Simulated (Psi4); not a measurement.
# C2H3B: geometry relaxation (part 1 of 4)

The run: geometry relaxation of C2H3B, SMILES BC#C. Method and program: TPSS/6-31G, RKS, dispersion D4 (Psi4 1.11).

The geometry comes from this level: PBE0-D4/def2-TZVP.

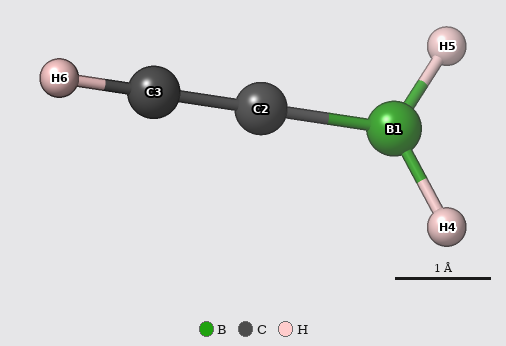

The structure as given in the input (ball-and-stick view, seen at a tilt; atoms are numbered from 1 in the order of the input). Bond lengths as drawn: B–C 1.50 Å, B–H 1.19 Å, C–C 1.21 Å and C–H 1.07 Å.

**Input file (input.dat)**
```
memory 1.6 GB

molecule {
  B     -0.830400     0.647300    -0.394300
  C      0.278600    -0.224100     0.117900
  C      1.172700    -0.926600     0.530500
  H     -1.756200     0.156700    -0.965700
  H     -0.783300     1.828200    -0.228600
  H      1.960800    -1.545600     0.894000
  units angstrom
}

set basis 6-31G

energy_value, wavefunction = optimize('tpss-d4', return_wfn=True)
print_variables()
```

Run as:
```bash
psi4 -i input.dat -o output.dat -n 1
```

**Log**
```
Psi4 1.11 release

gradient() will perform analytic gradient computation.

   => Loading Basis Set <=

    Name: 6-31G
    Role: ORBITAL
    Keyword: BASIS

   => TPSS-D4(BJ,EEQ)ATM: Empirical Dispersion <=

        a1 =       0.428223
        a2 =       4.542571
       alp =      16.000000
        s6 =       1.000000
        s8 =       1.765964
        s9 =       1.000000
        ga =       3.000000
        gc =       2.000000
        wf =       6.000000

         ---------------------------------------------------------
                                   SCF
                              RKS Reference
                        1 Threads,   1525 MiB Core
         ---------------------------------------------------------

  ==> Geometry <==

    Molecular point group: c1
    Full point group: C1

    Geometry (in Angstrom), charge = 0, multiplicity = 1:

       Center              X                  Y                   Z               Mass
    ------------   -----------------  -----------------  -----------------  -----------------
         B           -1.032600427909     0.811351616235    -0.476786239547    11.009305360000
         C            0.076399572091    -0.060048383765     0.035413760453    12.000000000000
         C            0.970499572091    -0.762548383765     0.448013760453    12.000000000000
         H           -1.958400427909     0.320751616235    -1.048186239547     1.007825032230
         H           -0.985500427909     1.992251616235    -0.311086239547     1.007825032230
         H            1.758599572091    -1.381548383765     0.811513760453     1.007825032230

  Running in c1 symmetry.

  Rotational constants: A =      7.80937  B =      0.30101  C =      0.28983 [cm^-1]
  Rotational constants: A = 234118.93046  B =   9023.92640  C =   8689.01539 [MHz]
  Nuclear repulsion =   46.738123143885240

  Charge       = 0
  Multiplicity = 1
  Electrons    = 20
  Nalpha       = 10
  Nbeta        = 10

  ==> Algorithm <==

  SCF Algorithm Type is DF.
  DIIS enabled.
  MOM disabled.
  Fractional occupation disabled.
  Guess Type is SAD.
  Energy threshold   = 1.00e-08
  Density threshold  = 1.00e-08
  Integral threshold = 1.00e-12

  ==> Primary Basis <==

  Basis Set: 6-31G
    Blend: 6-31G
    Number of shells: 21
    Number of basis functions: 33
    Number of Cartesian functions: 33
    Spherical Harmonics?: false
    Max angular momentum: 1

  ==> DFT Potential <==

   => LibXC <=

    Version 7.1.2

   => Composite Functional: TPSS-D4BJEEQATM <=

    TPSS Meta-GGA XC Functional

    Deriv               =              1
    GGA                 =           TRUE
    Meta                =           TRUE

    Exchange Hybrid     =          FALSE
    MP2 Hybrid          =          FALSE

   => Exchange Functionals <=

    1.0000   XC_MGGA_X_TPSS

   => Correlation Functionals <=

    1.0000   XC_MGGA_C_TPSS

   => LibXC Density Thresholds  <==

    XC_MGGA_C_TPSS:  1.00E-15
    XC_MGGA_X_TPSS:  1.00E-15

   => Molecular Quadrature <=

    Radial Scheme          =       TREUTLER
    Pruning Scheme         =           NONE
    Nuclear Scheme         =       TREUTLER

    Blocking Scheme        =         OCTREE
    BS radius alpha        =              1
    Pruning alpha          =              1
    Radial Points          =             75
    Spherical Points       =            302
    Total Points           =         129513
    Total Blocks           =           1037
    Max Points             =            256
    Max Functions          =             33
    Weights Tolerance      =       1.00E-15

   => Loading Basis Set <=

    Name: (6-31G AUX)
    Role: JKFIT
    Keyword: DF_BASIS_SCF

  ==> Integral Setup <==

  DFHelper Memory: AOs need 0.004 GiB; user supplied 0.833 GiB.
  SCF_SUBTYPE=INCORE selected. In-core MEM_DF algorithm will be used.
  Using in-core AOs.

  ==> MemDFJK: Density-Fitted J/K Matrices <==

    J tasked:                   Yes
    K tasked:                    No
    wK tasked:                   No
    Memory [MiB]:               852
    Algorithm:                 Core
    Schwarz Cutoff:           1E-12
    Mask sparsity (%):       0.1837
    Fitting Condition:        1E-10

   => Auxiliary Basis Set <=

  Basis Set: (6-31G AUX)
    Blend: CC-PVDZ-JKFIT
    Number of shells: 99
    Number of basis functions: 318
    Number of Cartesian functions: 318
    Spherical Harmonics?: false
    Max angular momentum: 3

  Cached 100.0% of DFT collocation blocks in 0.285 [GiB].

  Minimum eigenvalue in the overlap matrix is 9.6422436528E-04.
  Reciprocal condition number of the overlap matrix is 2.3480719560E-04.
    Using symmetric orthogonalization.

  ==> Pre-Iterations <==

  SCF Guess: Superposition of Atomic Densities via on-the-fly atomic UHF (no occupation information).

   -------------------------
    Irrep   Nso     Nmo
   -------------------------
     A         33      33
   -------------------------
    Total      33      33
   -------------------------

  ==> Iterations <==

                           Total Energy        Delta E     RMS |[F,P]|

   @DF-RKS iter SAD:  -102.15077239848554   -1.02151e+02   0.00000e+00
   @DF-RKS iter   1:  -102.62698249940645   -4.76210e-01   1.46331e-02 DIIS/ADIIS
   @DF-RKS iter   2:  -102.56120694106529    6.57756e-02   1.76147e-02 DIIS/ADIIS
   @DF-RKS iter   3:  -102.75785547621213   -1.96649e-01   6.73383e-03 DIIS/ADIIS
   @DF-RKS iter   4:  -102.77814458523393   -2.02891e-02   3.17752e-03 DIIS/ADIIS
   @DF-RKS iter   5:  -102.78454400071566   -6.39942e-03   6.51327e-04 DIIS/ADIIS
   @DF-RKS iter   6:  -102.78488505736188   -3.41057e-04   5.02120e-05 DIIS
   @DF-RKS iter   7:  -102.78488696650450   -1.90914e-06   9.73083e-06 DIIS
   @DF-RKS iter   8:  -102.78488703891685   -7.24123e-08   6.31376e-07 DIIS
   @DF-RKS iter   9:  -102.78488703931070   -3.93854e-10   2.07885e-08 DIIS
   @DF-RKS iter  10:  -102.78488703931102   -3.12639e-13   2.03474e-09 DIIS
  Energy and wave function converged.

  ==> Post-Iterations <==

   Electrons on quadrature grid:
      Ntotal   =   20.0000040414 ; deviation = 4.041e-06

    Orbital Energies [Eh]
    ---------------------

    Doubly Occupied:

       1A    -10.017529     2A     -9.992915     3A     -6.610314
       4A     -0.708393     5A     -0.536584     6A     -0.475839
       7A     -0.357647     8A     -0.335655     9A     -0.278347
      10A     -0.246344

    Virtual:

      11A     -0.104856    12A      0.017183    13A      0.075507
      14A      0.099313    15A      0.159083    16A      0.197820
      17A      0.253758    18A      0.324376    19A      0.410048
      20A      0.421612    21A      0.445743    22A      0.458177
      23A      0.542928    24A      0.576115    25A      0.686898
      26A      0.764820    27A      0.785023    28A      0.919136
      29A      0.952525    30A      1.037148    31A      1.120460
      32A      1.224858    33A      1.622313

    Final Occupation by Irrep:
              A
    DOCC [    10 ]
    NA   [    10 ]
    NB   [    10 ]

  @DF-RKS Final Energy:  -102.78488703931102

   => Energetics <=

    Nuclear Repulsion Energy =             46.7381231438852396
    One-Electron Energy =                -228.9409633379334537
    Two-Electron Energy =                  95.3989550678966651
    DFT Exchange-Correlation Energy =     -15.9775458173088403
    Empirical Dispersion Energy =          -0.0034560958506329
    VV10 Nonlocal Energy =                  0.0000000000000000
    Total Energy =                       -102.7848870393110161

Computation Completed

Properties will be evaluated at   0.000000,   0.000000,   0.000000 [a0]

Properties computed using the SCF density matrix

 Multipole Moments:

 ------------------------------------------------------------------------------------
     Multipole            Electronic (a.u.)      Nuclear  (a.u.)        Total (a.u.)
 ------------------------------------------------------------------------------------

 L = 1.  Multiply by 2.5417464519 to convert [e a0] to [Debye]
 Dipole X            :          0.4736300           -0.1264389            0.3471911
 Dipole Y            :         -0.3721067            0.0994607           -0.2726461
 Dipole Z            :          0.2189162           -0.0588173            0.1600988
 Magnitude           :                                                    0.4695841

 ------------------------------------------------------------------------------------

	total time  =          5 seconds =       0.08 minutes

         ------------------------------------------------------------
                                   SCF GRAD
         ------------------------------------------------------------

  ==> Geometry <==

    Molecular point group: c1
    Full point group: C1

    Geometry (in Angstrom), charge = 0, multiplicity = 1:

       Center              X                  Y                   Z               Mass
    ------------   -----------------  -----------------  -----------------  -----------------
         B           -1.032600427909     0.811351616235    -0.476786239547    11.009305360000
         C            0.076399572091    -0.060048383765     0.035413760453    12.000000000000
         C            0.970499572091    -0.762548383765     0.448013760453    12.000000000000
         H           -1.958400427909     0.320751616235    -1.048186239547     1.007825032230
         H           -0.985500427909     1.992251616235    -0.311086239547     1.007825032230
         H            1.758599572091    -1.381548383765     0.811513760453     1.007825032230

  Nuclear repulsion =   46.738123143885240

  ==> Basis Set <==

  Basis Set: 6-31G
    Blend: 6-31G
    Number of shells: 21
    Number of basis functions: 33
    Number of Cartesian functions: 33
    Spherical Harmonics?: false
    Max angular momentum: 1

  ==> DFJKGrad: Density-Fitted SCF Gradients <==

    Gradient:                    1
    J tasked:                  Yes
    K tasked:                   No
    wK tasked:                  No
    Integrals threads:           1
    Memory [MiB]:             1144
    Schwarz Cutoff:          1E-12
    Fitting Condition:       1E-10

   => Auxiliary Basis Set <=

  Basis Set: (6-31G AUX)
    Blend: CC-PVDZ-JKFIT
    Number of shells: 99
    Number of basis functions: 318
    Number of Cartesian functions: 318
    Spherical Harmonics?: false
    Max angular momentum: 3

   => Molecular Quadrature <=

    Radial Scheme          =       TREUTLER
    Pruning Scheme         =           NONE
    Nuclear Scheme         =       TREUTLER

    Blocking Scheme        =         OCTREE
    BS radius alpha        =              1
    Pruning alpha          =              1
    Radial Points          =             75
    Spherical Points       =            302
    Total Points           =         129513
    Total Blocks           =           1037
    Max Points             =            256
    Max Functions          =             33
    Weights Tolerance      =       1.00E-15

  -Total Gradient:
     Atom            X                  Y                   Z
    ------   -----------------  -----------------  -----------------
       1        0.000451345107    -0.000327847381     0.000191654000
       2        0.030589187297    -0.024035101580     0.014125830192
       3       -0.031700558033     0.024898083174    -0.014621564397
       4        0.000756951782    -0.000732790702     0.000338050233
       5        0.000863671377    -0.000562877483     0.000417316542
       6       -0.000958113463     0.000758578361    -0.000450139847

	total time  =          1 seconds =       0.02 minutes

    			-----------------------------------------

    			 OPTKING 3.0: for geometry optimizations

    			        with contributions from

    			-----------------------------------------

	                            ===> Fragment 1 <==

	 Z (Atomic Numbers)          Masses                          Geom
	       5.000000            11.009305         -1.95133201  1.53323235 -0.90099541
	       6.000000            12.000000          0.14437427 -0.11347500  0.06692231
	       6.000000            12.000000          1.83397840 -1.44100760  0.84662331
	       1.000000             1.007825         -3.70084045  0.60613271 -1.98078492
	       1.000000             1.007825         -1.86232591  3.76480993 -0.58786779
	       1.000000             1.007825          3.32327156 -2.61074807  1.53353875

	 - Coordinate -           - BOHR/RAD -       - ANG/DEG -
	 R(1,2)           =         2.835577           1.500523
	 R(1,4)           =         2.255269           1.193437
	 R(1,5)           =         2.255196           1.193398
	 R(2,3)           =         2.285834           1.209611
	 R(3,6)           =         2.014482           1.066018
	 L(1,2,3)         =         3.141329         179.984895
	 l(1,2,3)         =         3.141593         180.000000
	 B(2,1,4)         =         2.092130         119.870220
	 B(2,1,5)         =         2.092185         119.873366
	 L(2,3,6)         =         3.141394         179.988604
	 l(2,3,6)         =         3.141593         180.000000
	 B(4,1,5)         =         2.098870         120.256413

	        --- Internal Coordinate Step in ANG or DEG, aJ/ANG or AJ/DEG ---
	-------------------------------------------------------------------------------
	           Coordinate      Previous         Force          Change          New
	           ----------      --------        ------          ------        ------
	               R(1,2)       1.50052        0.02303        0.00455       1.50507
	               R(1,4)       1.19344        0.00369        0.00093       1.19437
	               R(1,5)       1.19340        0.00383        0.00097       1.19437
	               R(2,3)       1.20961        0.36401        0.02330       1.23291
	               R(3,6)       1.06602        0.01073        0.00182       1.06784
	             L(1,2,3)     179.98490        0.00000        0.00631     179.99120
	             l(1,2,3)     180.00000       -0.00000       -0.00113     179.99887
	             B(2,1,4)     119.87022        0.00006        0.26928     120.13950
	             B(2,1,5)     119.87337        0.00006        0.26809     120.14145
	             L(2,3,6)     179.98860        0.00000        0.00719     179.99580
	             l(2,3,6)     180.00000        0.00000        0.00265     180.00265
	             B(4,1,5)     120.25641       -0.00012       -0.53737     119.71904
	-------------------------------------------------------------------------------

	                                 ==> Convergence Check <==

	Measures of convergence in internal coordinates in au.

	Criteria marked as inactive (o), active & met (*), and active & unmet ( ).

	----------------------------------------------------------------------------------------------~
	   Step    Total Energy     Delta E     Max Force     RMS Force      Max Disp      RMS Disp   ~
	----------------------------------------------------------------------------------------------~
	  Convergence Criteria     1.00e-06 *    3.00e-04 *             o    1.20e-03 *             o~
	----------------------------------------------------------------------------------------------~
	     1    -102.78488704   -1.03e+02      4.42e-02      1.28e-02 o    4.40e-02      1.34e-02 o  ~
	----------------------------------------------------------------------------------------------

Next Geometry in Ang
	Fragment 1 (Ang)

	    B  -1.0389751255   0.8163106795  -0.4796530278
	    C   0.0734623310  -0.0577119162   0.0339691505
	    C   0.9847886767  -0.7737311713   0.4545349246
	    H  -1.9677370968   0.3304208190  -1.0522217395
	    H  -0.9966958324   1.9987313855  -0.3165295049
	    H   1.7741544795  -1.3938100991   0.8187827599

    Structure for next step:
    Molecular point group: c1
    Full point group: C1

    Geometry (in Angstrom), charge = 0, multiplicity = 1:

    B           -1.040579669169     0.817563344221    -0.480366366293
    C            0.071857787321    -0.056459251448     0.033255812014
    C            0.983184133029    -0.772478506536     0.453821586152
    H           -1.969341640530     0.331673483733    -1.052935077977
    H           -0.998300376135     1.999984050188    -0.317242843414
    H            1.772549935796    -1.392557434334     0.818069421405

gradient() will perform analytic gradient computation.

  ==> Geometry <==

    Molecular point group: c1
    Full point group: C1

    Geometry (in Angstrom), charge = 0, multiplicity = 1:

       Center              X                  Y                   Z               Mass
    ------------   -----------------  -----------------  -----------------  -----------------
         B           -1.040579669169     0.817563344221    -0.480366366293    11.009305360000
         C            0.071857787321    -0.056459251448     0.033255812014    12.000000000000
         C            0.983184133029    -0.772478506536     0.453821586152    12.000000000000
         H           -1.969341640530     0.331673483733    -1.052935077977     1.007825032230
         H           -0.998300376135     1.999984050188    -0.317242843414     1.007825032230
         H            1.772549935796    -1.392557434334     0.818069421405     1.007825032230

  Running in c1 symmetry.

  Rotational constants: A =      7.83927  B =      0.29531  C =      0.28459 [cm^-1]
  Rotational constants: A = 235015.33106  B =   8853.18560  C =   8531.78747 [MHz]
  Nuclear repulsion =   46.292772365788984

  Charge       = 0
  Multiplicity = 1
  Electrons    = 20
  Nalpha       = 10
  Nbeta        = 10

  ==> Algorithm <==

  SCF Algorithm Type is DF.
  DIIS enabled.
  MOM disabled.
  Fractional occupation disabled.
  Guess Type is READ.
  Energy threshold   = 1.00e-08
  Density threshold  = 1.00e-08
  Integral threshold = 1.00e-12

   => Molecular Quadrature <=

    Radial Scheme          =       TREUTLER
    Pruning Scheme         =           NONE
    Nuclear Scheme         =       TREUTLER
```

Time and hardware: the Psi4 run behind this (6 atoms in its input) needed 17 s of wall time on one thread of Intel Xeon 6975P-C (Granite Rapids). The host was shared, so the time is rough.
